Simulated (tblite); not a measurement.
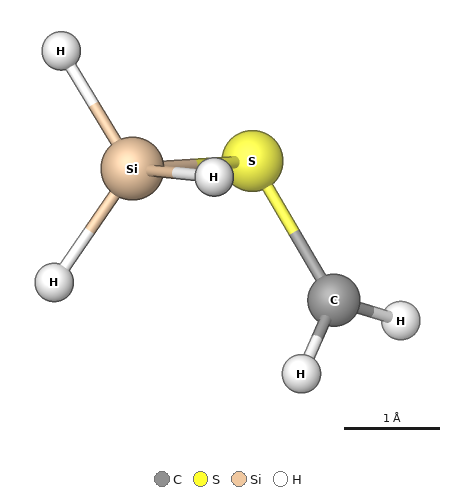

*The structure (ball-and-stick view, seen at a tilt).*

Bond lengths as drawn: C–H 1.07 Å, C–S 1.70 Å, H–Si 1.45 to 1.46 Å and S–Si 2.16 Å.

## Frequency calculation of CH₅SSi

The run: frequency calculation of CH₅SSi, multiplicity 2. Method and program: GFN2-xTB harmonic vibrations, gas phase (tblite 0.8.0).

The input
```
{"job": {"kind": "ir", "xc": "GFN2-xTB", "basis": "xTB"}, "charge": 0, "multiplicity": 2}
C      1.371616     0.089836     0.206840
S      0.264366     0.013940    -1.084938
Si    -1.626411     0.079957    -0.040319
H      2.409715     0.059647    -0.048774
H      1.051096    -0.100222     1.210245
H     -1.660235    -1.069320     0.858187
H     -2.586362     0.005048    -1.126016
H     -1.677479     1.323179     0.720659
```

The first line tells a small driver script what to run in tblite; the rest is the geometry in Å.

Launched with:
```bash
OMP_NUM_THREADS=1 python <driver script> task.json out
```

Output
```
mode    cm-1     km/mol
  1     101.9      0.30
  2     164.9      4.39
  3     194.5      0.18
  4     332.8     39.98
  5     490.7     46.28
  6     522.4     46.49
  7     560.6     42.05
  8     719.3    159.72
  9     754.4    378.70
 10     784.3    255.11
 11     886.9      8.72
 12     924.2      1.62
 13    1345.8      4.92
 14    2294.4    300.24
 15    2310.9    126.64
 16    2377.8    196.73
 17    3133.0      8.45
 18    3193.0      6.91
ZPE 126.156  H(298)-E 144.783  G(298)-E 48.878 kJ/mol  S 321.67 J/(mol K)
```

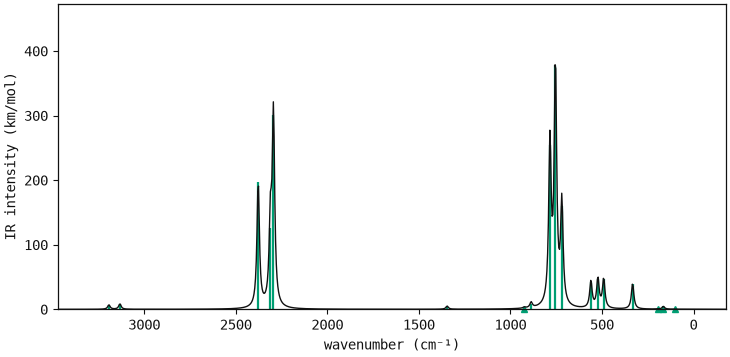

*Harmonic infrared spectrum, unscaled: sticks (degenerate modes added up, dark ones marked on the axis) with a Lorentzian envelope of 16 cm⁻¹ full width, scaled to the tallest stick.*

18 modes from 102 to 3193 cm⁻¹, none imaginary. The strongest line is at 754 cm⁻¹ (379 km/mol).

Summary

| quantity | value |
| --- | --- |
| outcome | converged |
| total energy | −261.5235 eV |
| zero-point energy | 30.1520 kcal/mol |
| hardware | 1 CPU thread, shared host |
| peak memory | 0.46 GiB |

Time and hardware: the GFN2-xTB harmonic vibrations run behind this (8 atoms in its input) needed 0.13 s of wall time on one thread of Intel Xeon 6975P-C. The machine was shared with other jobs.
